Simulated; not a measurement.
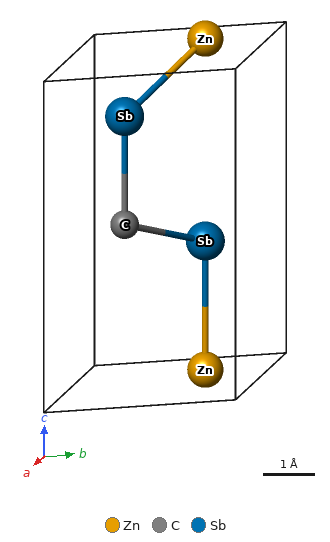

Figure 1. The structure as given in the input (ball-and-stick view of the cell of the calculation, seen slightly off an axis). An atom can appear more than once, as a periodic image. Near neighbours in the periodic cell (some may lie outside the picture): Zn has 4 Sb at 2.54 to 2.60 Å; C has 4 Sb at 2.19 to 2.36 Å; Sb has 3 C at 2.36 Å and 1 Zn at 2.60 Å; Sb has 1 C at 2.19 Å and 3 Zn at 2.54 Å.

ZnSb2C: Wannier-function calculation

- system: ZnSb2C (P3m1, 4 atoms in the cell)
- method: maximally localised Wannier functions of PBE bands, plane waves, PAW, no spin polarisation

The structure was built on a prototype by a generator; it need not be a known phase. The geometry comes from this level: r2SCAN. It belongs to a series of runs on one base structure; here: metal d and anion p.

**The input**
```yaml
crystal:
  lattice:
    - [3.8930571189, 0.0, 0.0]
    - [-1.9465285594, 3.3714863633, 0.0]
    - [0.0, 0.0, 6.6959902964]
  atoms:
    - { symbol: Zn, position: [0.3333333333, 0.6666666667, 0.009556545] }
    - { symbol: C, position: [0.6666666667, 0.3333333333, 0.5078208581] }
    - { symbol: Sb, position: [0.3333333333, 0.6666666667, 0.3981606298] }
    - { symbol: Sb, position: [0.6666666667, 0.3333333333, 0.8344619671] }
kpoints:
  mp_grid: { grid: [6, 6, 4] }
  band_path:
    path:
      - [[0.0, 0.0, 0.0], [0.5, 1.130793084991e-17, -4.863787606418e-18], [0.3333333333333, 0.3333333333333, -3.242525070945e-18], [0.0, 0.0, 0.0], [4.775242658753e-35, -4.655250240202e-35, 0.5], [0.5, 1.171668372284e-17, 0.5], [0.3333333333333, 0.3333333333333, 0.5], [4.775242658753e-35, -4.655250240202e-35, 0.5]]
      - [[0.5, 1.171668372284e-17, 0.5], [0.5, 1.130793084991e-17, -4.863787606418e-18]]
      - [[0.3333333333333, 0.3333333333333, 0.5], [0.3333333333333, 0.3333333333333, -3.242525070945e-18]]
    npoints: 10
hamiltonian:
  xc: pbe
scf:
  occupations: { method: fermi_dirac, width: 0.02 }
  n_extra_bands: 6
output:
  forces: false
  stress: false
  eigenvalues: true
  wannier:
    kmesh: [6, 6, 4]
    projections:
      - { species: Zn, l: d, shell: 3 }
      - { species: C, l: p, shell: 2 }
      - { species: Sb, l: p, shell: 5 }
    minimise: true
    write_hr: true
    conv_tol: 1.0e-08
    max_iter: 3000
  write_density: true
  write_potential: true
  elf: true
  volumetric_format: npy
```

**File wannier.win**
```
! dft wannier90 interface
! projections by site (counted from 0) and shell: 0 3D, 1 2P, 2 5P, 3 5P
! states of the run's bands (counted from 1): combinations of 13-29
! their least projectability: 0.3278
num_bands = 14
num_wann  = 14
num_iter  = 2000
conv_tol = 1e-8
conv_window = 5
guiding_centres = true
write_hr = true

begin unit_cell_cart
Ang
        3.893057118870407   -2.886743016358747e-11                      0.0
      -1.9465285594102035       3.3714863633400616                      0.0
                      0.0                      0.0             6.6959902964
end unit_cell_cart

begin atoms_frac
Zn        0.3333333333333333       0.6666666666666666              0.009556545
C         0.6666666666666666      0.33333333333333326             0.5078208581
Sb        0.3333333333333333       0.6666666666666666             0.3981606298
Sb        0.6666666666666666      0.33333333333333326             0.8344619671
end atoms_frac

mp_grid = 6 6 4
```

Command:
```bash
dft run input.yaml --threads 4 --pin off --max-ram 3686MiB --backend cpu --events-out ev --progress --plain --runs-dir out
```

**Log**
```
scf.n_extra_bands = 6 over 23 filled bands (N_el = 46.0): the run solves 29 bands
Engine: dft, aarch64-unknown-linux-gnu
Pseudopotentials: kind: paw
Pseudopotential: Zn, paw, valence charge 12, recommended cutoff 420 eV (normal), Zn.paw
Pseudopotential: C, paw, valence charge 4, recommended cutoff 420 eV (normal), C.paw
Pseudopotential: Sb, paw, valence charge 15, recommended cutoff 420 eV (normal), Sb.paw
Functional definition: PBE
  parameter kappa = 0.804
  parameter beta = 0.06672455060314922
  exchange = pbe_x(kappa = kappa, mu = beta*pi^2/3)
  correlation = pbe_c(beta = beta)
Crystal: 4 atoms, lattice volume = 87.887 Å³
Basis set: ecut = 420 eV, 1727 PW (Γ)
Bands: 29, of which v1, the nominal top of the filled ones, is band 23 counted from 1 (22 counted from 0)
Symmetry: 6 space group operations
Space group: P3m1 (ITA 156), of the structure as read, at distance tolerance 4.4e-5 Å
k-points: 24 of 144 (time reversal used)
Non-local potential: Zn, projectors of the file, l = 0: 2, l = 1: 2, l = 2: 3, l = 3: 1
Non-local potential: C, projectors of the file, l = 0: 2, l = 1: 2, l = 2: 1
Non-local potential: Sb, projectors of the file, l = 0: 2, l = 1: 2, l = 2: 2, l = 3: 2
PAW form: soft (Blöchl's): semilocal exchange-correlation on the pseudo side does not see the compensation charge
PAW one-centre angular grid: Zn, 590 points (default); XC on 64 Gauss nodes
PAW one-centre angular grid: C, 110 points (default); XC on 64 Gauss nodes
PAW one-centre angular grid: Sb, 590 points (default); XC on 64 Gauss nodes
Initial density: superposition of atomic densities (neutral atoms: chi_scale 0, normalization atom), corrected by the library's trained network
Initial wavefunctions: pseudopotential atomic-orbital guess
Functional: x = pbe(κ = 0.804, μ = 0.2195149727645171), c = pbe(β = 0.06672455060314922)
SCF iter   1: F=—  HF=-16535.700820 eV  |F-HF|=—  |Δ(HF+E_count)|=         —  Δρ=3.80e-3  dr2=2.90e-2  ethr=1.77e-3  ⟨swp⟩=6.8  Hψ=3350  notcnv=0
preconditioner: auto → LDOS  [insulator: Δε(μ)=0.052 eV  Ē_g=9.657 eV  σ=0.020 eV  W_gap=0.51  n_scr=22 (ndim 8)  ℏωp=20.2 eV  f_vac=0.016  D(μ)=3.40/eV (n_scr^D=34)  ε∞_Penn≈5.4  β→1.0]
SCF iter   2: F=—  HF=-16535.697769 eV  |F-HF|=—  |Δ(HF+E_count)|=   3.05e-3  Δρ=2.61e-3  dr2=8.19e-3  ethr=6.31e-5  ⟨swp⟩=3.0  Hψ=1492  notcnv=0  defer=34
SCF iter   3: F=—  HF=-16535.696326 eV  |F-HF|=—  |Δ(HF+E_count)|=   1.44e-3  Δρ=1.89e-3  dr2=3.61e-3  ethr=1.78e-5  ⟨swp⟩=2.7  Hψ=1306  notcnv=0  defer=34
SCF iter   4: F=—  HF=-16535.695659 eV  |F-HF|=—  |Δ(HF+E_count)|=   6.67e-4  Δρ=9.00e-4  dr2=1.20e-3  ethr=7.85e-6  ⟨swp⟩=2.0  Hψ=1031  notcnv=0  defer=34
SCF iter   5: F=—  HF=-16535.695404 eV  |F-HF|=—  |Δ(HF+E_count)|=   2.55e-4  Δρ=3.13e-4  dr2=1.44e-4  ethr=2.60e-6  ⟨swp⟩=2.1  Hψ=922  notcnv=0  defer=34
SCF iter   6: F=—  HF=-16535.695384 eV  |F-HF|=—  |Δ(HF+E_count)|=   1.98e-5  Δρ=1.38e-4  dr2=2.63e-5  ethr=3.13e-7  ⟨swp⟩=2.3  Hψ=1039  notcnv=0  defer=34
SCF iter   7: F=—  HF=-16535.695382 eV  |F-HF|=—  |Δ(HF+E_count)|=   2.41e-6  Δρ=4.83e-5  dr2=3.73e-6  ethr=5.72e-8  ⟨swp⟩=2.4  Hψ=878  notcnv=0  defer=34
SCF iter   8: F=—  HF=-16535.695382 eV  |F-HF|=—  |Δ(HF+E_count)|=   4.68e-7  Δρ=1.10e-5  dr2=1.62e-7  ethr=8.11e-9  ⟨swp⟩=2.1  Hψ=821  notcnv=0  defer=34
SCF iter   9: F=-16535.695381 eV  HF=-16535.695381 eV  |F-HF|=2.70e-8  |Δ(HF+E_count)|=   2.52e-8  Δρ=5.56e-6  dr2=3.41e-8  ethr=2.17e-10  ⟨swp⟩=7.6  Hψ=2325  notcnv=0
SCF 1 converged in 9 iterations: F = -16535.695381 eV  dr2 = 3.41e-8
  greatest PAW one-centre occupation: 0.996 electrons in one spin orbital (limit 2), on the Sb atom at site 2 (counted from 0), in its partial waves of l = 2
```

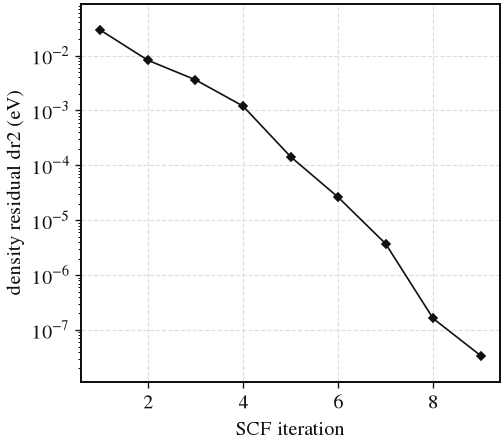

Figure 2. Convergence of the self-consistent field: density residual dr2 against the SCF iteration. The residual falls at every step.

```
NSCF: frozen V_eff on 93 k-points
NSCF: frozen V_eff on 26 k-points
the Wannier pass solved 26 of the 144 points of its mesh, and has the states at the others by symmetry: states obtained by the crystal's operations at points that were solved too leave a residual of 2.52e-13 eV (read by the count's bands and the next), within 5.56e-6 eV
NSCF: frozen V_eff on 26 k-points
the Wannier pass solved 26 of the 144 points of its mesh, and has the states at the others by symmetry: states obtained by the crystal's operations at points that were solved too leave a residual of 2.34e-13 eV (read by the count's bands and the next), within 5.56e-6 eV
SCF converged after 9 iterations
Free energy (F): -16535.695381 eV
Harris-Foulkes:  -16535.695381 eV  (|F-HF|=2.70e-8)
Internal energy: -16535.689893 eV  (E = F + TS)
E sigma→0 (E₀):  -16535.692637 eV
Entropy (-TS):   -0.005489 eV (-1.372 meV/atom)
Fermi energy:    9.240969 eV
--- Per-component energies (eV) ---
  E_band       = -323.905309
  E_kinetic    = 628.247945
  E_local      = -5266.501243  (includes V_loc(G=0)·N_el)
  E_nonlocal   = 1363.855646
  E_hartree    = 2320.899864
  E_xc         = -461.260842
  E_vxc        = -302.880654  (∫ρ·V_xc dr)
  E_paw        = -11075.151959  (= ΣΔE_a)
  E_vpaw       = -1388.432114  (= ΣTr[D̂ρ^β])
  E_aug_tail   = -0.000355  (compensation charges beyond the density's cutoff)
  E_ewald      = -4045.778949
  E_smearing   = -0.005489  (= −TS)
  E_closure    = 0.000000  (closes the sum)
  Σ components = -16535.695381   (vs F -16535.695381, Δ=0.00e0)
--- Band table (eV; the first three rows and the last of 24) ---
  k-point 0: bands = ["-20.3928", "-20.3928", "-20.3273", "-20.3243", "-20.3243", "-19.6434", "-19.6202", "-19.6202", "-19.5855", "-19.5855", "-4.4284", "-1.2425", "1.4095", "1.7075", "1.7075", "1.8124", "1.8786", "1.8786", "6.6701", "6.6701", "7.0723", "8.4478", "10.9668", "10.9668", "11.3921", "11.6487", "11.6487", "13.8540", "15.5011"]
  k-point 1: bands = ["-20.3928", "-20.3928", "-20.3273", "-20.3243", "-20.3243", "-19.6434", "-19.6202", "-19.6202", "-19.5855", "-19.5855", "-4.3746", "-1.5543", "1.4427", "1.7068", "1.7068", "1.8781", "1.8781", "2.4851", "6.3330", "6.6955", "6.6955", "8.1769", "10.6904", "10.6904", "11.8324", "11.9531", "11.9531", "14.0503", "15.1871"]
  k-point 2: bands = ["-20.3928", "-20.3928", "-20.3273", "-20.3243", "-20.3243", "-19.6434", "-19.6202", "-19.6202", "-19.5855", "-19.5855", "-4.3152", "-1.8162", "1.4501", "1.7062", "1.7062", "1.8775", "1.8775", "3.4580", "5.2399", "6.7216", "6.7216", "8.0781", "10.5022", "10.5022", "11.9982", "12.1799", "12.1799", "14.6541", "14.9122"]
  k-point 23: bands = ["-20.3880", "-20.3806", "-20.3295", "-20.3288", "-20.3158", "-19.6337", "-19.6230", "-19.6214", "-19.5790", "-19.5781", "-2.3304", "-0.5609", "0.3697", "1.6726", "1.8230", "1.8625", "1.8643", "2.4439", "3.7626", "3.9860", "6.1383", "6.1712", "7.8076", "10.4512", "11.3880", "12.1973", "12.6322", "13.7796", "14.3971"]
Wannier search: line search 1 of at most 3000: gauge-dependent spread (as the search counts it) 4.4466406 Å², largest recent change 1.2e0 Å² and fall left 4.9e-3 Å² against conv_tol 1.0e-8 Å², 0 stops escaped
```

**File rho_z.tsv**
```
# z_ang	rho[e/angstrom^3]
# format = dft-planar-average/11
# lattice	3.893057119	-0.000000000	0.000000000
# lattice	-1.946528559	3.371486363	0.000000000
# lattice	0.000000000	0.000000000	6.695990296
# sites	4
# site	30	0.000000000	2.247657576	0.063990533
# site	6	1.946528559	1.123828788	3.400363538
# site	51	0.000000000	2.247657576	2.666079714
# site	51	1.946528559	1.123828788	5.587549234
0.000000	1.265680e0
0.148800	1.205426e0
0.297600	8.117051e-1
0.446399	4.414119e-1
0.595199	2.445344e-1
0.743999	1.584106e-1
0.892799	1.175451e-1
1.041598	9.862697e-2
1.190398	9.302649e-2
1.339198	9.622625e-2
1.487998	1.069772e-1
1.636798	1.264299e-1
1.785597	1.582360e-1
1.934397	2.138184e-1
2.083197	3.210711e-1
2.231997	5.182391e-1
2.380797	8.057692e-1
2.529596	1.090845e0
2.678396	1.224368e0
2.827196	1.138508e0
2.975996	9.160593e-1
3.124795	6.933036e-1
3.273595	5.367074e-1
3.422395	4.376011e-1
3.571195	3.672564e-1
3.719995	3.056002e-1
3.868794	2.469175e-1
4.017594	1.964789e-1
4.166394	1.600649e-1
4.315194	1.396116e-1
4.463994	1.344376e-1
4.612793	1.448202e-1
4.761593	1.755935e-1
4.910393	2.431914e-1
5.059193	3.799355e-1
5.207992	6.136808e-1
5.356792	9.100239e-1
5.505592	1.141376e0
5.654392	1.171317e0
5.803192	9.937362e-1
5.951991	7.429999e-1
6.100791	5.599436e-1
6.249591	5.100014e-1
6.398391	6.370854e-1
6.547191	9.582454e-1
```

**File v_z.tsv**
```
# z_ang	v_es[eV]	v_tot[eV]
# format = dft-planar-average/11
# xc	pbe
# density_cutoff_ev	1680
# datasets	Zn=:simpson_from_first_knot:soft	C=:simpson_from_first_knot:soft	Sb=:simpson_from_first_knot:soft
# lattice	3.893057119	-0.000000000	0.000000000
# lattice	-1.946528559	3.371486363	0.000000000
# lattice	0.000000000	0.000000000	6.695990296
# sites	4
# site	30	0.000000000	2.247657576	0.063990533
# site	6	1.946528559	1.123828788	3.400363538
# site	51	0.000000000	2.247657576	2.666079714
# site	51	1.946528559	1.123828788	5.587549234
0.000000	2.473078e0	-8.890155e0
0.148800	3.208133e0	-7.700543e0
0.297600	4.223131e0	-6.022787e0
0.446399	5.544360e0	-3.856044e0
0.595199	7.064485e0	-1.393826e0
0.743999	8.648126e0	1.029351e0
0.892799	1.008606e1	2.999019e0
1.041598	1.098945e1	4.107269e0
1.190398	1.125741e1	4.407171e0
1.339198	1.114424e1	4.251081e0
1.487998	1.064977e1	3.633882e0
1.636798	9.649697e0	2.361888e0
1.785597	8.164998e0	4.078760e-1
1.934397	6.487297e0	-1.900282e0
2.083197	4.954479e0	-4.228020e0
2.231997	3.736100e0	-6.317664e0
2.380797	2.845854e0	-8.033316e0
2.529596	2.197333e0	-9.364855e0
2.678396	1.662392e0	-1.040971e1
2.827196	9.725372e-1	-1.139562e1
2.975996	3.966254e-2	-1.236711e1
3.124795	-6.996649e-1	-1.288573e1
3.273595	-7.366027e-1	-1.249907e1
3.422395	3.426489e-1	-1.085054e1
3.571195	2.532700e0	-7.998407e0
3.719995	5.233672e0	-4.570924e0
3.868794	7.733155e0	-1.352511e0
4.017594	9.544066e0	1.129726e0
4.166394	1.044094e1	2.549106e0
4.315194	1.062212e1	3.001045e0
4.463994	1.021060e1	2.602390e0
4.612793	9.181372e0	1.427337e0
4.761593	7.713779e0	-3.937470e-1
4.910393	6.182862e0	-2.576768e0
5.059193	4.887899e0	-4.693933e0
5.207992	3.932772e0	-6.465068e0
5.356792	3.292997e0	-7.779885e0
5.505592	2.887843e0	-8.659268e0
5.654392	2.660749e0	-9.149396e0
5.803192	2.482803e0	-9.404629e0
5.951991	2.061042e0	-9.740195e0
6.100791	1.555007e0	-1.013773e1
6.249591	1.314172e0	-1.037435e1
6.398391	1.446153e0	-1.026292e1
6.547191	1.878160e0	-9.748576e0
```

**File wannier.spreads.toml**
```
omega_i_ang2 = 34.16162744856531
omega_d_ang2 = 0.1428379677140209
omega_od_ang2 = 4.004623371146865
omega_total_ang2 = 38.3090887874262
least_projectability = 0.3278153108904394
b_vectors_match_mmn = true
n_iter = 45
converged = true
rejected_fitted_steps = 2

[[wannier]]
r = [0.007544441871335225, 2.259531908772568, 0.04369844903109988]
spread = 0.4675639061860757

[[wannier]]
r = [-0.007417586063961503, 2.2358186211361004, 0.04359016079979677]
spread = 0.4703812994009917

[[wannier]]
r = [0.0111037702095522, 2.2332293900855062, 0.06541803050152457]
spread = 0.516683099372611

[[wannier]]
r = [-0.006975446821883284, 2.2644683334945, 0.06541499826921164]
spread = 0.5167118174667493

[[wannier]]
r = [-0.0041547493573543355, 2.2452750276569065, 0.08120094015334112]
spread = 0.673691922469505

[[wannier]]
r = [1.9465271854211694, 0.9512782341870706, 3.43118983445188]
spread = 3.5345847008739106

[[wannier]]
r = [1.797094961815521, 1.2101026368339818, 3.4311898847169298]
spread = 3.5345871709802914

[[wannier]]
r = [2.0959629267639963, 1.2101042973626477, 3.4311914672176984]
spread = 3.534620869800687

[[wannier]]
r = [2.2874559714588805, 1.3206799692704905, 5.939495170000193]
spread = 3.961395861351093

[[wannier]]
r = [1.9465185155045952, 0.7301250878880815, 5.939550876560852]
spread = 3.96149059637289

[[wannier]]
r = [1.6055862362532631, 1.3206777054001704, 5.939587134224674]
spread = 3.9616555888007667

[[wannier]]
r = [-0.000016567599830998062, 1.9510645845782204, 2.398026604326678]
spread = 4.391832475099617

[[wannier]]
r = [-0.25686835958359333, 2.395936338748314, 2.398027263670195]
spread = 4.391841381832302

[[wannier]]
r = [0.2568720279893727, 2.395965603888262, 2.3980378356331653]
spread = 4.392048097417161

[[curvature_check]]
after_line_search = 16
omega_tilde_before_ang2 = 4.359587912413775
krylov_steps = 46
lowest_ritz_value_ang2 = -0.3244683622738943
residual_ang2 = 1.447384340431342e-15
settled = true
first_negative_step = 4
curvature_along_ang2 = -0.06484808044202982
angle_rad = 0.7789531210819934
omega_tilde_after_ang2 = 4.327237209307631
outcome = "escaped"

[[curvature_check]]
after_line_search = 39
omega_tilde_before_ang2 = 4.147461496578861
krylov_steps = 37
lowest_ritz_value_ang2 = -3.0528198802866365e-7
residual_ang2 = 3.0402100663295688e-15
settled = true
first_negative_step = 13
curvature_along_ang2 = -3.05281988028663e-7
angle_rad = 0.18099525507652667
omega_tilde_after_ang2 = 4.1474613672875265
outcome = "escaped"

[[curvature_check]]
after_line_search = 45
omega_tilde_before_ang2 = 4.147461338860886
krylov_steps = 36
lowest_ritz_value_ang2 = 9.90970766382064e-7
residual_ang2 = 6.485216140045762e-15
settled = true
outcome = "no-negative-curvature"
```

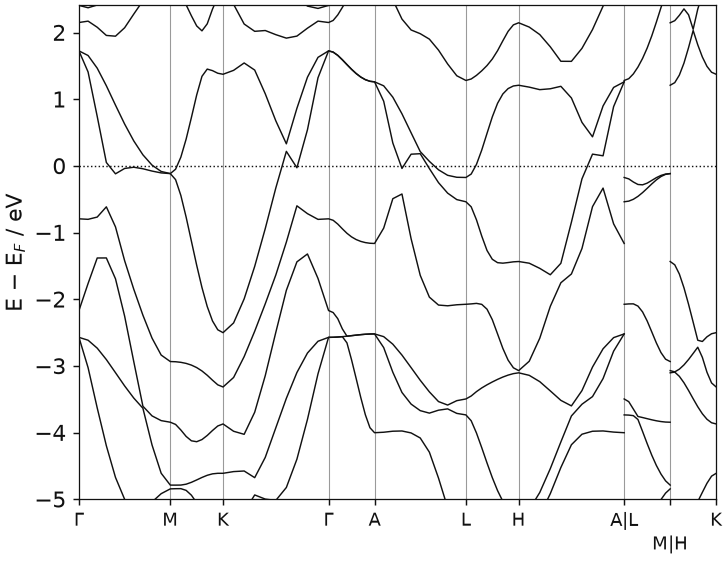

Figure 3. Band structure along Γ–M–K–Γ–A–L–H–A|L–M|H–K, with energies from the Fermi level. Bands cross the Fermi level: a metal at this level of theory.

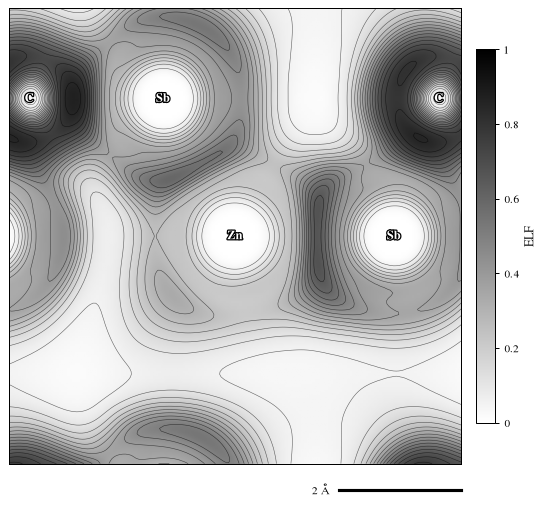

Figure 4. ELF on the (110) plane of the conventional cell. The section cuts through Zn, C and Sb sites. Sb–C (2.19 Å): the ELF is about 0.50 at the midpoint. Zn–Sb (2.54 Å): the ELF is about 0.55 at the midpoint. Sb–C (2.36 Å): the ELF is about 0.50 at the midpoint. Zn–Sb (2.60 Å): the ELF peaks at about 0.65 between the atoms. Core electrons are frozen (PAW), so the fields are smoothed inside the atomic spheres.

**Results in brief**

| quantity | value |
| --- | --- |
| outcome | converged |
| space group (tolerance 0.01 Å) | P3m1 (156) |
| electrons treated | 46 |
| free energy | −16535.6954 eV |
| total spread of the Wannier functions | 38.309 Å² |
| Fermi energy | 9.241 eV |
| band gap | none (metallic) |
| hardware | 4 threads of Arm Neoverse V1, 24 GiB of memory available, shared host |
| wall time | 11 s (CPU time 40 s) |
| peak memory | 0.51 GiB |

The program warns: the eigensolver left some states unconverged.
